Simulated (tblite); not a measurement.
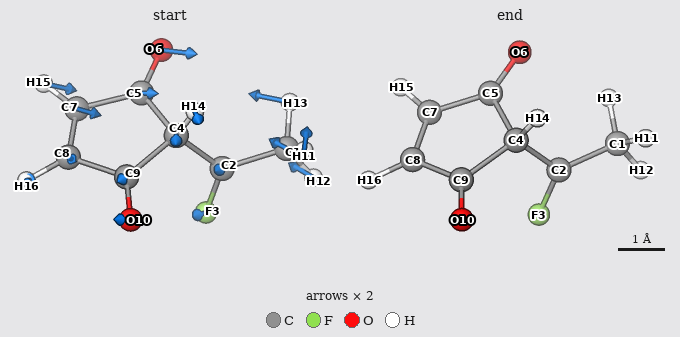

The structure of C₇H₆FO₂ (multiplicity 2) before (left) and after (right) a relaxation, at one scale. The blue arrows give the displacements, magnified 2 times.

A ball-and-stick model, seen at a tilt.

The calculation used GFN2-xTB geometry optimisation, gas phase in tblite 0.8.0. 

Describe what moved and what it gained.

Over 118 geometry steps the energy falls by 34.1 kJ/mol. H13 moves most after the best rigid fit: 0.52 Å. Largest moves by element: H 0.52 Å, O 0.49 Å, C 0.32 Å, F 0.32 Å. Some distances before and after: C4–C5 1.491 → 1.576 Å, C5–C7 1.479 → 1.438 Å, C2–C4 1.486 → 1.447 Å, C1–C2 1.499 → 1.465 Å. Bond angles that change, for instance: C2–C4–C5 111.1° → 98.3°, O6–C5–C7 121.8° → 131.3°, C8–C9–O10 122.3° → 129.3°. The run took 0.65 s on 1 thread of Arm Neoverse V2, on a shared host.
